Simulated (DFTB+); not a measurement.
Run report: GaF₄ (charge −1), geometry relaxation

- system: GaF₄, charge −1, SMILES [F][Ga-]([F])([F])[F]
- method: GFN2-xTB, R-SCC, dispersion built in (DFTB+ 25.1)

The geometry comes from this level: GFN2-xTB.

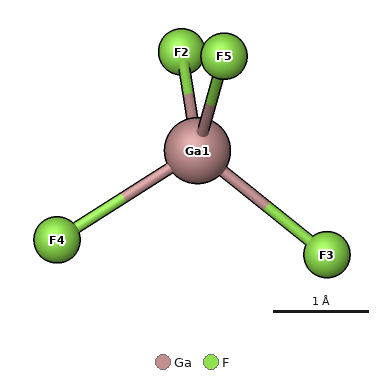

Figure 1. The starting structure (ball-and-stick view, seen at a tilt; atoms are numbered from 1 in the order of the input). Sticks mark near contacts.

## Summary

| quantity | value |
| --- | --- |
| outcome | converged |
| Mermin free energy | −20.651080 hartree |
| basis functions | 25 |
| largest force | 0.013 eV/Å |
| HOMO | −8.36 eV |
| LUMO | −0.78 eV |
| hardware | 1 thread of Intel Xeon (Granite Rapids), 32 GiB of memory available, shared host |
| peak memory | 0.071 GiB |

Settings chosen away from the usual ones: gtol.

## The input (dftb_in.hsd)
```
# GFN2-XTB geometry optimisation
Geometry = {
  TypeNames = {
    "Ga" "F"
  }
  TypesAndCoordinates [Angstrom] = {
    1 0.000160 -0.000130 -0.000070
    2 0.013270 -0.019080 1.765320
    2 1.660890 0.011250 -0.595480
    2 -0.840540 1.443030 -0.571690
    2 -0.833770 -1.435070 -0.598070
  }
}
Driver = GeometryOptimisation {
  Optimiser = Rational {}
  MaxSteps = 200
  Convergence = {
    GradElem = 0.001
  }
  AppendGeometries = Yes
}
Hamiltonian = xTB {
  Method = "GFN2-xTB"
  Charge = -1
  SCCTolerance = 1e-08
  Filling = Fermi {
    Temperature [Kelvin] = 300
  }
}
Analysis = {
  PrintForces = Yes
}
Options = {
  WriteResultsTag = Yes
}
ParserOptions = {
  ParserVersion = 14
}
```

Launched with:
```bash
dftb+ > dftb.out
```

## Log
```
|  DFTB+ development version (commit: a23bfb2)

Reading input file 'dftb_in.hsd'
Parser version: 14

--------------------------------------------------------------------------------

Processed input in HSD format written to 'dftb_pin.hsd'

Starting initialization...
--------------------------------------------------------------------------------
WARNING!
-> Dipole printed for a charged system : origin dependent quantity
OpenMP threads:              1
Chosen random seed:          330019317
Current stacksize:           unlimited
Mode:                        Geometry optimisation relaxation
Self consistent charges:     Yes
SCC-tolerance:                 0.100000E-07
Max. scc iterations:                    100
Shell resolved Hubbard:      Yes
Spin polarisation:           No
Nr. of up electrons:            16.000000
Nr. of down electrons:          16.000000
Periodic boundaries:         No
Electronic solver:           Relatively robust
Mixer:                       Broyden mixer
Mixing parameter:                  0.200000
Nr. of chrg. vec. in memory:            100
Max. SCC-cycles:                        100
Max. nr. of geometry steps:             200
tblite library version:      0.3.0
-> parametrization:          GFN2-xTB
-> repulsion:                Yes
-> dispersion:               Yes
-> halogen bonding:          No
-> electrostatics:           Yes
   -> isotropic:             Yes
   -> anisotropic:           Yes
   -> third-order:           Yes
Electronic temperature:              0.950045E-03 H      0.258520E-01 eV
Initial charges:             Set automatically (system chrg:  -0.100E+01)
Included shells:            Ga:  s, p, d
                             F:  s, p
Extra options:
                             Mulliken analysis
                             Force calculation
Force type                   original

--------------------------------------------------------------------------------

***  Geometry step: 0

 iSCC Total electronic   Diff electronic      SCC error
    1   -0.20302184E+02    0.00000000E+00    0.17302490E+01
    2   -0.20453837E+02   -0.20302184E+02    0.12260972E+01
    3   -0.20509546E+02   -0.15165270E+00    0.71206710E+00
    4   -0.20504771E+02   -0.55709751E-01    0.72670853E+00
    5   -0.20658794E+02    0.47751914E-02    0.11945761E+00
    6   -0.20660824E+02   -0.15402319E+00    0.32813920E-01
    7   -0.20660864E+02   -0.20300702E-02    0.31477498E-01
    8   -0.20660684E+02   -0.39444582E-04    0.23740807E-01
    9   -0.20660663E+02    0.18011772E-03    0.21941662E-01
   10   -0.20660490E+02    0.20717342E-04    0.72916070E-02
   11   -0.20660451E+02    0.17247187E-03    0.51248722E-02
   12   -0.20660358E+02    0.39927555E-04    0.78843114E-03
   13   -0.20660323E+02    0.92667514E-04    0.48176794E-03
   14   -0.20660325E+02    0.35138747E-04    0.16999534E-04
   15   -0.20660324E+02   -0.18780328E-05    0.24039835E-04
   16   -0.20660324E+02    0.61961487E-06    0.89348278E-05
   17   -0.20660325E+02   -0.37747612E-06    0.54653487E-07
   18   -0.20660325E+02   -0.15060759E-06    0.52000144E-06
   19   -0.20660325E+02    0.77635853E-08    0.40512083E-07
   20   -0.20660325E+02   -0.91112007E-08    0.10257672E-07
   21   -0.20660325E+02   -0.63772276E-09    0.40184034E-08

Total Energy:                      -20.6510804955 H         -561.9445 eV
Extrapolated to 0K:                -20.6510804955 H         -561.9445 eV
Total Mermin free energy:          -20.6510804955 H         -561.9445 eV
Force related energy:              -20.6510804955 H         -561.9445 eV

total energy  -2.0651080E+01 H       energy change -2.0651080E+01 H
gradient norm  3.6169694E-04 H/a0    max. gradient  1.7428631E-04 H/a0
step length    0.0000000E+00 a0      max. step      0.0000000E+00 a0

Geometry converged

--------------------------------------------------------------------------------
--------------------------------------------------------------------------------
SCC                                    +       0.01 ( 79.6%)       0.01 ( 86.7%)
--------------------------------------------------------------------------------
Missing                                +       0.00 ( 20.4%)       0.00 ( 13.3%)
Total                                  =       0.01 (100.0%)       0.01 (100.0%)
--------------------------------------------------------------------------------
```

## File detailed.out
```
Fermi distribution function

Geometry optimization step: 0

********************************************************************************
 iSCC Total electronic   Diff electronic      SCC error
   21   -0.20660325E+02   -0.63772276E-09    0.40184034E-08
********************************************************************************

 Total charge:    -1.00000000

 Atomic gross charges (e)
 Atom           Charge
    1       0.08913771
    2      -0.27246071
    3      -0.27214440
    4      -0.27241239
    5      -0.27212021

Nr. of electrons (up):     32.00000000
Atom populations (up)
 Atom       Population
    1       2.91086229
    2       7.27246071
    3       7.27214440
    4       7.27241239
    5       7.27212021

l-shell populations (up)
 Atom Sh.   l       Population
    1   1   0       1.07310249
    1   2   1       0.76799505
    1   3   2       1.06976474
    2   1   0       1.72360184
    2   2   1       5.54885887
    3   1   0       1.72337903
    3   2   1       5.54876537
    4   1   0       1.72355020
    4   2   1       5.54886219
    5   1   0       1.72334307
    5   2   1       5.54877714

Orbital populations (up)
 Atom Sh.   l   m       Population  Label
    1   1   0   0       1.07310249  s
    1   2   1  -1       0.25582875  p_y
    1   2   1   0       0.25601456  p_z
    1   2   1   1       0.25615174  p_x
    1   3   2  -2       0.23525364  d_xy
    1   3   2  -1       0.20017234  d_yz
    1   3   2   0       0.19936021  d_z2
    1   3   2   1       0.21711331  d_xz
    1   3   2   2       0.21786524  d_x2-y2
    2   1   0   0       1.72360184  s
    2   2   1  -1       1.89962102  p_y
    2   2   1   0       1.74949550  p_z
    2   2   1   1       1.89974236  p_x
    3   1   0   0       1.72337903  s
    3   2   1  -1       1.89951228  p_y
    3   2   1   0       1.88270238  p_z
    3   2   1   1       1.76655070  p_x
    4   1   0   0       1.72355020  s
    4   2   1  -1       1.79969413  p_y
    4   2   1   0       1.88366200  p_z
    4   2   1   1       1.86550607  p_x
    5   1   0   0       1.72334307  s
    5   2   1  -1       1.80070920  p_y
    5   2   1   0       1.88226461  p_z
    5   2   1   1       1.86580333  p_x

Fermi level:                        -0.1679463810 H           -4.5701 eV
Band energy:                       -12.7408352237 H         -346.6958 eV
TS:                                  0.0000000000 H            0.0000 eV
Band free energy (E-TS):           -12.7408352237 H         -346.6958 eV
Extrapolated E(0K):                -12.7408352237 H         -346.6958 eV
Input / Output electrons (q):     32.0000000000     32.0000000000

Energy H0:                         -20.8369420457 H         -567.0020 eV
Energy SCC:                          0.1766175137 H            4.8060 eV
Total Electronic energy:           -20.6603245321 H         -562.1960 eV
Repulsive energy:                    0.0114109672 H            0.3105 eV
Total energy:                      -20.6510804955 H         -561.9445 eV
Extrapolated to 0:                 -20.6510804955 H         -561.9445 eV
Total Mermin free energy:          -20.6510804955 H         -561.9445 eV
Force related energy:              -20.6510804955 H         -561.9445 eV

Non-constrained calculation

SCC converged

Full geometry written in geo_end.{xyz|gen}

Total Forces
    1     -0.000081082963      0.000171640879      0.000174286306
    2     -0.000031992237      0.000020532109     -0.000146028952
    3      0.000087113141     -0.000007712708     -0.000057503320
    4      0.000061606280     -0.000053948185      0.000065868748
    5     -0.000035644221     -0.000130512094     -0.000036622782

Maximal derivative component:        0.174286E-03 au

Warning: dipole moment is not defined absolutely!
Dipole moment:    0.00083500   -0.00105349   -0.00086234 au
Dipole moment:    0.00212236   -0.00267770   -0.00219185 Debye

Geometry converged
```

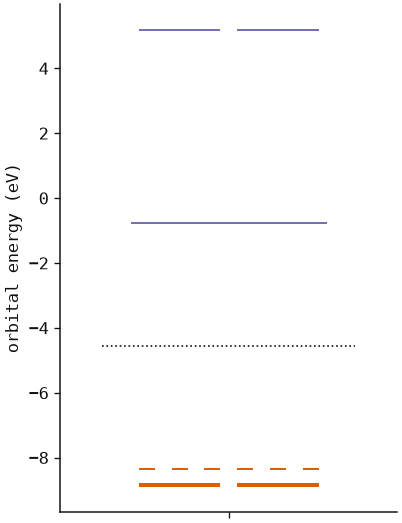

Figure 2. Orbital energies near the frontier; the dotted line parts filled from empty levels, and levels within 0.02 eV of each other stand side by side. Highest filled −8.36 eV, lowest empty −0.78 eV, 7.58 eV apart.

Timing: the DFTB+ run behind this (5 atoms in its input) took 0.06 s of wall time on one thread of Intel Xeon 6975P-C (Granite Rapids). The machine was shared with other jobs.
